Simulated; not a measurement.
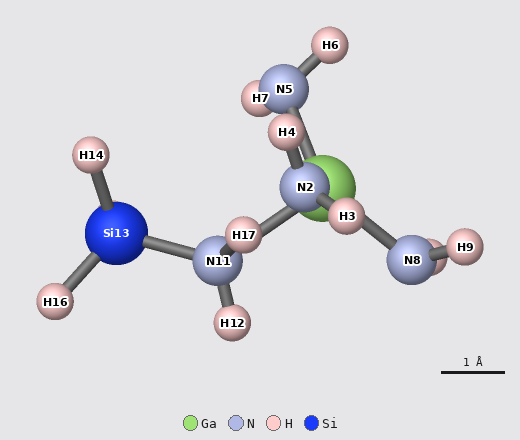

**Figure 1.** The starting structure (ball-and-stick view, seen at a tilt; atoms are numbered from 1 in the order of the input). Sticks mark near contacts.

## Molecular dynamics, with input and output: GaSiN$_{4}$H$_{11}$ (part 1 of 3)

- system: GaSiN$_{4}$H$_{11}$
- method: RKS PBE/def2-SVP

It belongs to a series of runs on one base structure; here: dynamics from the highest image of the converged band. Figures and captions count atoms from 1; the log counts them from 0 in places.

### The input
```yaml
crystal:
  periodic: [false, false, false]
  atoms:
    - { symbol: Ga, position_ang: [-0.188356, 0.383234, 0.078184] }
    - { symbol: "N", position_ang: [-0.324925, -0.43615, 1.89712] }
    - { symbol: H, position_ang: [-1.127165, -1.031862, 2.13449] }
    - { symbol: H, position_ang: [0.523214, -0.84973, 2.303379] }
    - { symbol: "N", position_ang: [1.609143, 0.513284, -0.473669] }
    - { symbol: H, position_ang: [1.911796, -0.287442, -1.043734] }
    - { symbol: H, position_ang: [1.788904, 1.346325, -1.050216] }
    - { symbol: "N", position_ang: [-1.789848, 0.077111, -0.865233] }
    - { symbol: H, position_ang: [-2.067962, -0.912837, -0.881493] }
    - { symbol: H, position_ang: [-1.734656, 0.368111, -1.849729] }
    - { symbol: "N", position_ang: [-0.491649, 1.992302, 1.337104] }
    - { symbol: H, position_ang: [-1.454358, 2.343045, 1.232127] }
    - { symbol: Si, position_ang: [0.708719, 3.252979, 1.659037] }
    - { symbol: H, position_ang: [1.903784, 2.614822, 2.30549] }
    - { symbol: H, position_ang: [1.156671, 3.961441, 0.40395] }
    - { symbol: H, position_ang: [0.145214, 4.298407, 2.589738] }
    - { symbol: H, position_ang: [-0.477727, 0.911462, 2.036056] }
basis:
  gaussian: { orbitals: def2-SVP }
hamiltonian:
  xc: pbe
md:
  timestep: 0.5
  n_steps: 200
  ensemble: nve
  temperature: 100.0
  initial_velocities: maxwell_boltzmann
  seed: 10716
```

Hardware: 4 threads of Intel Xeon (Granite Rapids), 32 GiB of memory available, shared host.

Command:
```bash
dft run input.yaml --threads 4 --pin off --max-ram 5120MiB --backend cpu --events-out ev --progress --plain --runs-dir out
```

### Log
```
Engine: dft, x86_64-unknown-linux-gnu
Functional definition: PBE
  parameter kappa = 0.804
  parameter beta = 0.06672455060314922
  exchange = pbe_x(kappa = kappa, mu = beta*pi^2/3)
  correlation = pbe_c(beta = beta)
1877 factors; their error is unknown
mean field evaluation 1: about -66335.5462 eV, gradient 1.2e2 eV
mean field evaluation 2: about -66207.7924 eV, gradient 2.3e2 eV
mean field evaluation 4: about -66362.7633 eV, gradient 2.1e1 eV
mean field evaluation 8: about -66363.5140 eV, gradient 3.1e-1 eV
mean field evaluation 16: about -66363.4084 eV, gradient 8.4e-3 eV
mean field -66363.40844480 eV, -2438.8102776124 hartree, gradient 2.3e-5 eV, S^2 0.000000; 0 other end points of the search recorded, 0 dependent functions left out
the calculation of the forces begins
reference -66363.40849556 eV, -2438.8102794780 hartree; 42, 42 occupied and 119, 119 virtual orbitals, 1877 factors
md step     0: t =     0.00 fs  T =   100.0 K  F+E_penalty+E_count = -66363.40844480 eV  E_kin = 0.193890 eV  conserved = -66363.21455480 eV  (32 SCF iters)
these checks for a lower state are left out or cut short: starts, cluster_reference, orbital_swaps, neighbouring_geometries, increment
1877 factors; their error is unknown
mean field -66363.40466073 eV, -2438.8101385506 hartree, gradient 1.9e-5 eV, S^2 0.000000; 0 other end points of the search recorded, 0 dependent functions left out
the calculation of the forces begins
reference -66363.40471151 eV, -2438.8101404165 hartree; 42, 42 occupied and 119, 119 virtual orbitals, 1877 factors
md step     1: t =     0.50 fs  T =    98.1 K  F+E_penalty+E_count = -66363.40466073 eV  E_kin = 0.190173 eV  conserved = -66363.21448805 eV  (33 SCF iters)
[... from here on the SCF iterations and repeated set-up lines of each step are left out, up to the last step ...]
md step     2: t =     1.00 fs  T =    92.5 K  F+E_penalty+E_count = -66363.39367638 eV  E_kin = 0.179379 eV  conserved = -66363.21429744 eV  (33 SCF iters)
md step     3: t =     1.50 fs  T =    84.8 K  F+E_penalty+E_count = -66363.37847310 eV  E_kin = 0.164422 eV  conserved = -66363.21405122 eV  (32 SCF iters)
md step     4: t =     2.00 fs  T =    76.9 K  F+E_penalty+E_count = -66363.36288516 eV  E_kin = 0.149042 eV  conserved = -66363.21384272 eV  (33 SCF iters)
md step     5: t =     2.50 fs  T =    70.4 K  F+E_penalty+E_count = -66363.35015824 eV  E_kin = 0.136411 eV  conserved = -66363.21374756 eV  (33 SCF iters)
md step     6: t =     3.00 fs  T =    66.0 K  F+E_penalty+E_count = -66363.34179061 eV  E_kin = 0.128005 eV  conserved = -66363.21378528 eV  (32 SCF iters)
md step     7: t =     3.50 fs  T =    63.6 K  F+E_penalty+E_count = -66363.33722670 eV  E_kin = 0.123314 eV  conserved = -66363.21391296 eV  (33 SCF iters)
md step     8: t =     4.00 fs  T =    62.1 K  F+E_penalty+E_count = -66363.33451116 eV  E_kin = 0.120461 eV  conserved = -66363.21405054 eV  (32 SCF iters)
md step     9: t =     4.50 fs  T =    60.5 K  F+E_penalty+E_count = -66363.33150465 eV  E_kin = 0.117379 eV  conserved = -66363.21412524 eV  (33 SCF iters)
md step    10: t =     5.00 fs  T =    58.2 K  F+E_penalty+E_count = -66363.32701613 eV  E_kin = 0.112913 eV  conserved = -66363.21410304 eV  (32 SCF iters)
md step    11: t =     5.50 fs  T =    55.4 K  F+E_penalty+E_count = -66363.32136155 eV  E_kin = 0.107367 eV  conserved = -66363.21399490 eV  (33 SCF iters)
md step    12: t =     6.00 fs  T =    52.8 K  F+E_penalty+E_count = -66363.31620769 eV  E_kin = 0.102360 eV  conserved = -66363.21384739 eV  (33 SCF iters)
md step    13: t =     6.50 fs  T =    51.6 K  F+E_penalty+E_count = -66363.31385394 eV  E_kin = 0.100132 eV  conserved = -66363.21372151 eV  (33 SCF iters)
md step    14: t =     7.00 fs  T =    52.9 K  F+E_penalty+E_count = -66363.31627382 eV  E_kin = 0.102602 eV  conserved = -66363.21367158 eV  (33 SCF iters)
md step    15: t =     7.50 fs  T =    57.0 K  F+E_penalty+E_count = -66363.32425967 eV  E_kin = 0.110533 eV  conserved = -66363.21372676 eV  (32 SCF iters)
md step    16: t =     8.00 fs  T =    63.5 K  F+E_penalty+E_count = -66363.33696021 eV  E_kin = 0.123080 eV  conserved = -66363.21388063 eV  (32 SCF iters)
md step    17: t =     8.50 fs  T =    71.1 K  F+E_penalty+E_count = -66363.35197830 eV  E_kin = 0.137886 eV  conserved = -66363.21409258 eV  (32 SCF iters)
md step    18: t =     9.00 fs  T =    78.3 K  F+E_penalty+E_count = -66363.36602372 eV  E_kin = 0.151726 eV  conserved = -66363.21429778 eV  (32 SCF iters)
md step    19: t =     9.50 fs  T =    83.3 K  F+E_penalty+E_count = -66363.37594188 eV  E_kin = 0.161515 eV  conserved = -66363.21442657 eV  (33 SCF iters)
md step    20: t =    10.00 fs  T =    85.3 K  F+E_penalty+E_count = -66363.37979274 eV  E_kin = 0.165361 eV  conserved = -66363.21443178 eV  (32 SCF iters)
md step    21: t =    10.50 fs  T =    84.2 K  F+E_penalty+E_count = -66363.37757656 eV  E_kin = 0.163267 eV  conserved = -66363.21430981 eV  (33 SCF iters)
md step    22: t =    11.00 fs  T =    81.1 K  F+E_penalty+E_count = -66363.37127213 eV  E_kin = 0.157164 eV  conserved = -66363.21410800 eV  (32 SCF iters)
md step    23: t =    11.50 fs  T =    77.4 K  F+E_penalty+E_count = -66363.36407677 eV  E_kin = 0.150165 eV  conserved = -66363.21391130 eV  (32 SCF iters)
md step    24: t =    12.00 fs  T =    74.9 K  F+E_penalty+E_count = -66363.35909085 eV  E_kin = 0.145287 eV  conserved = -66363.21380338 eV  (33 SCF iters)
md step    25: t =    12.50 fs  T =    74.4 K  F+E_penalty+E_count = -66363.35803145 eV  E_kin = 0.144207 eV  conserved = -66363.21382456 eV  (32 SCF iters)
md step    26: t =    13.00 fs  T =    75.6 K  F+E_penalty+E_count = -66363.36060986 eV  E_kin = 0.146657 eV  conserved = -66363.21395253 eV  (32 SCF iters)
md step    27: t =    13.50 fs  T =    77.8 K  F+E_penalty+E_count = -66363.36487079 eV  E_kin = 0.150754 eV  conserved = -66363.21411691 eV  (32 SCF iters)
md step    28: t =    14.00 fs  T =    79.4 K  F+E_penalty+E_count = -66363.36826850 eV  E_kin = 0.154030 eV  conserved = -66363.21423821 eV  (32 SCF iters)
md step    29: t =    14.50 fs  T =    79.8 K  F+E_penalty+E_count = -66363.36889654 eV  E_kin = 0.154632 eV  conserved = -66363.21426481 eV  (32 SCF iters)
md step    30: t =    15.00 fs  T =    78.5 K  F+E_penalty+E_count = -66363.36630635 eV  E_kin = 0.152117 eV  conserved = -66363.21418940 eV  (32 SCF iters)
md step    31: t =    15.50 fs  T =    76.1 K  F+E_penalty+E_count = -66363.36164194 eV  E_kin = 0.147597 eV  conserved = -66363.21404475 eV  (32 SCF iters)
md step    32: t =    16.00 fs  T =    73.9 K  F+E_penalty+E_count = -66363.35714062 eV  E_kin = 0.143253 eV  conserved = -66363.21388731 eV  (33 SCF iters)
md step    33: t =    16.50 fs  T =    73.0 K  F+E_penalty+E_count = -66363.35525482 eV  E_kin = 0.141480 eV  conserved = -66363.21377490 eV  (32 SCF iters)
md step    34: t =    17.00 fs  T =    74.3 K  F+E_penalty+E_count = -66363.35773421 eV  E_kin = 0.143984 eV  conserved = -66363.21374973 eV  (32 SCF iters)
md step    35: t =    17.50 fs  T =    78.0 K  F+E_penalty+E_count = -66363.36497138 eV  E_kin = 0.151151 eV  conserved = -66363.21382077 eV  (32 SCF iters)
md step    36: t =    18.00 fs  T =    83.5 K  F+E_penalty+E_count = -66363.37584530 eV  E_kin = 0.161881 eV  conserved = -66363.21396408 eV  (32 SCF iters)
md step    37: t =    18.50 fs  T =    89.7 K  F+E_penalty+E_count = -66363.38811160 eV  E_kin = 0.173984 eV  conserved = -66363.21412716 eV  (32 SCF iters)
md step    38: t =    19.00 fs  T =    95.4 K  F+E_penalty+E_count = -66363.39923301 eV  E_kin = 0.184986 eV  conserved = -66363.21424669 eV  (32 SCF iters)
md step    39: t =    19.50 fs  T =    99.6 K  F+E_penalty+E_count = -66363.40736829 eV  E_kin = 0.193096 eV  conserved = -66363.21427230 eV  (32 SCF iters)
md step    40: t =    20.00 fs  T =   102.1 K  F+E_penalty+E_count = -66363.41214569 eV  E_kin = 0.197956 eV  conserved = -66363.21418982 eV  (34 SCF iters)
md step    41: t =    20.50 fs  T =   103.6 K  F+E_penalty+E_count = -66363.41486365 eV  E_kin = 0.200829 eV  conserved = -66363.21403420 eV  (32 SCF iters)
md step    42: t =    21.00 fs  T =   105.2 K  F+E_penalty+E_count = -66363.41793412 eV  E_kin = 0.204053 eV  conserved = -66363.21388073 eV  (32 SCF iters)
md step    43: t =    21.50 fs  T =   108.3 K  F+E_penalty+E_count = -66363.42371656 eV  E_kin = 0.209904 eV  conserved = -66363.21381230 eV  (32 SCF iters)
md step    44: t =    22.00 fs  T =   113.1 K  F+E_penalty+E_count = -66363.43324983 eV  E_kin = 0.219373 eV  conserved = -66363.21387660 eV  (32 SCF iters)
md step    45: t =    22.50 fs  T =   119.4 K  F+E_penalty+E_count = -66363.44552953 eV  E_kin = 0.231470 eV  conserved = -66363.21405906 eV  (32 SCF iters)
md step    46: t =    23.00 fs  T =   125.6 K  F+E_penalty+E_count = -66363.45773519 eV  E_kin = 0.243446 eV  conserved = -66363.21428909 eV  (32 SCF iters)
md step    47: t =    23.50 fs  T =   129.9 K  F+E_penalty+E_count = -66363.46630863 eV  E_kin = 0.251832 eV  conserved = -66363.21447671 eV  (32 SCF iters)
md step    48: t =    24.00 fs  T =   130.9 K  F+E_penalty+E_count = -66363.46835468 eV  E_kin = 0.253804 eV  conserved = -66363.21455098 eV  (31 SCF iters)
md step    49: t =    24.50 fs  T =   128.1 K  F+E_penalty+E_count = -66363.46276107 eV  E_kin = 0.248279 eV  conserved = -66363.21448212 eV  (31 SCF iters)
md step    50: t =    25.00 fs  T =   121.9 K  F+E_penalty+E_count = -66363.45066100 eV  E_kin = 0.236373 eV  conserved = -66363.21428842 eV  (31 SCF iters)
md step    51: t =    25.50 fs  T =   114.0 K  F+E_penalty+E_count = -66363.43515399 eV  E_kin = 0.221130 eV  conserved = -66363.21402420 eV  (32 SCF iters)
md step    52: t =    26.00 fs  T =   106.6 K  F+E_penalty+E_count = -66363.42044031 eV  E_kin = 0.206676 eV  conserved = -66363.21376450 eV  (32 SCF iters)
md step    53: t =    26.50 fs  T =   101.6 K  F+E_penalty+E_count = -66363.41062741 eV  E_kin = 0.197042 eV  conserved = -66363.21358539 eV  (32 SCF iters)
md step    54: t =    27.00 fs  T =   100.6 K  F+E_penalty+E_count = -66363.40853099 eV  E_kin = 0.194989 eV  conserved = -66363.21354222 eV  (32 SCF iters)
md step    55: t =    27.50 fs  T =   103.8 K  F+E_penalty+E_count = -66363.41482223 eV  E_kin = 0.201174 eV  conserved = -66363.21364852 eV  (32 SCF iters)
md step    56: t =    28.00 fs  T =   110.4 K  F+E_penalty+E_count = -66363.42783643 eV  E_kin = 0.213970 eV  conserved = -66363.21386650 eV  (32 SCF iters)
md step    57: t =    28.50 fs  T =   118.7 K  F+E_penalty+E_count = -66363.44418117 eV  E_kin = 0.230065 eV  conserved = -66363.21411584 eV  (32 SCF iters)
md step    58: t =    29.00 fs  T =   126.7 K  F+E_penalty+E_count = -66363.45998786 eV  E_kin = 0.245684 eV  conserved = -66363.21430424 eV  (32 SCF iters)
md step    59: t =    29.50 fs  T =   133.1 K  F+E_penalty+E_count = -66363.47233878 eV  E_kin = 0.257973 eV  conserved = -66363.21436596 eV  (32 SCF iters)
md step    60: t =    30.00 fs  T =   137.2 K  F+E_penalty+E_count = -66363.48026827 eV  E_kin = 0.265975 eV  conserved = -66363.21429300 eV  (32 SCF iters)
md step    61: t =    30.50 fs  T =   139.6 K  F+E_penalty+E_count = -66363.48487446 eV  E_kin = 0.270734 eV  conserved = -66363.21414057 eV  (32 SCF iters)
md step    62: t =    31.00 fs  T =   141.6 K  F+E_penalty+E_count = -66363.48847878 eV  E_kin = 0.274481 eV  conserved = -66363.21399749 eV  (33 SCF iters)
md step    63: t =    31.50 fs  T =   144.1 K  F+E_penalty+E_count = -66363.49326726 eV  E_kin = 0.279326 eV  conserved = -66363.21394121 eV  (32 SCF iters)
md step    64: t =    32.00 fs  T =   147.6 K  F+E_penalty+E_count = -66363.50012059 eV  E_kin = 0.286126 eV  conserved = -66363.21399423 eV  (32 SCF iters)
md step    65: t =    32.50 fs  T =   151.7 K  F+E_penalty+E_count = -66363.50824482 eV  E_kin = 0.294124 eV  conserved = -66363.21412079 eV  (33 SCF iters)
md step    66: t =    33.00 fs  T =   155.5 K  F+E_penalty+E_count = -66363.51570577 eV  E_kin = 0.301453 eV  conserved = -66363.21425257 eV  (32 SCF iters)
md step    67: t =    33.50 fs  T =   157.9 K  F+E_penalty+E_count = -66363.52047535 eV  E_kin = 0.306149 eV  conserved = -66363.21432675 eV  (32 SCF iters)
md step    68: t =    34.00 fs  T =   158.4 K  F+E_penalty+E_count = -66363.52139017 eV  E_kin = 0.307072 eV  conserved = -66363.21431797 eV  (32 SCF iters)
md step    69: t =    34.50 fs  T =   157.0 K  F+E_penalty+E_count = -66363.51856819 eV  E_kin = 0.304327 eV  conserved = -66363.21424119 eV  (33 SCF iters)
md step    70: t =    35.00 fs  T =   154.2 K  F+E_penalty+E_count = -66363.51319666 eV  E_kin = 0.299058 eV  conserved = -66363.21413889 eV  (32 SCF iters)
md step    71: t =    35.50 fs  T =   151.0 K  F+E_penalty+E_count = -66363.50689143 eV  E_kin = 0.292834 eV  conserved = -66363.21405787 eV  (32 SCF iters)
md step    72: t =    36.00 fs  T =   148.0 K  F+E_penalty+E_count = -66363.50098138 eV  E_kin = 0.286954 eV  conserved = -66363.21402695 eV  (32 SCF iters)
md step    73: t =    36.50 fs  T =   145.4 K  F+E_penalty+E_count = -66363.49605596 eV  E_kin = 0.282011 eV  conserved = -66363.21404450 eV  (32 SCF iters)
md step    74: t =    37.00 fs  T =   143.3 K  F+E_penalty+E_count = -66363.49196734 eV  E_kin = 0.277885 eV  conserved = -66363.21408282 eV  (32 SCF iters)
md step    75: t =    37.50 fs  T =   141.4 K  F+E_penalty+E_count = -66363.48823659 eV  E_kin = 0.274131 eV  conserved = -66363.21410522 eV  (32 SCF iters)
md step    76: t =    38.00 fs  T =   139.5 K  F+E_penalty+E_count = -66363.48459149 eV  E_kin = 0.270501 eV  conserved = -66363.21409038 eV  (32 SCF iters)
md step    77: t =    38.50 fs  T =   137.8 K  F+E_penalty+E_count = -66363.48128288 eV  E_kin = 0.267236 eV  conserved = -66363.21404664 eV  (32 SCF iters)
md step    78: t =    39.00 fs  T =   136.7 K  F+E_penalty+E_count = -66363.47899307 eV  E_kin = 0.264995 eV  conserved = -66363.21399813 eV  (32 SCF iters)
md step    79: t =    39.50 fs  T =   136.4 K  F+E_penalty+E_count = -66363.47848425 eV  E_kin = 0.264519 eV  conserved = -66363.21396551 eV  (32 SCF iters)
md step    80: t =    40.00 fs  T =   137.4 K  F+E_penalty+E_count = -66363.48027726 eV  E_kin = 0.266320 eV  conserved = -66363.21395744 eV  (32 SCF iters)
md step    81: t =    40.50 fs  T =   139.5 K  F+E_penalty+E_count = -66363.48450555 eV  E_kin = 0.270530 eV  conserved = -66363.21397559 eV  (32 SCF iters)
md step    82: t =    41.00 fs  T =   142.8 K  F+E_penalty+E_count = -66363.49086206 eV  E_kin = 0.276838 eV  conserved = -66363.21402428 eV  (32 SCF iters)
md step    83: t =    41.50 fs  T =   146.7 K  F+E_penalty+E_count = -66363.49853563 eV  E_kin = 0.284432 eV  conserved = -66363.21410386 eV  (33 SCF iters)
md step    84: t =    42.00 fs  T =   150.6 K  F+E_penalty+E_count = -66363.50623678 eV  E_kin = 0.292040 eV  conserved = -66363.21419718 eV  (32 SCF iters)
md step    85: t =    42.50 fs  T =   153.8 K  F+E_penalty+E_count = -66363.51248873 eV  E_kin = 0.298220 eV  conserved = -66363.21426923 eV  (33 SCF iters)
md step    86: t =    43.00 fs  T =   155.7 K  F+E_penalty+E_count = -66363.51616889 eV  E_kin = 0.301883 eV  conserved = -66363.21428579 eV  (33 SCF iters)
md step    87: t =    43.50 fs  T =   156.2 K  F+E_penalty+E_count = -66363.51702938 eV  E_kin = 0.302795 eV  conserved = -66363.21423430 eV  (32 SCF iters)
```

Run time: the PBE/def2-SVP dynamics run behind this (17 atoms in its input) took 4 min of wall time on 4 threads of Intel Xeon 6975P-C (Granite Rapids). The machine was shared, and the program was a development build.
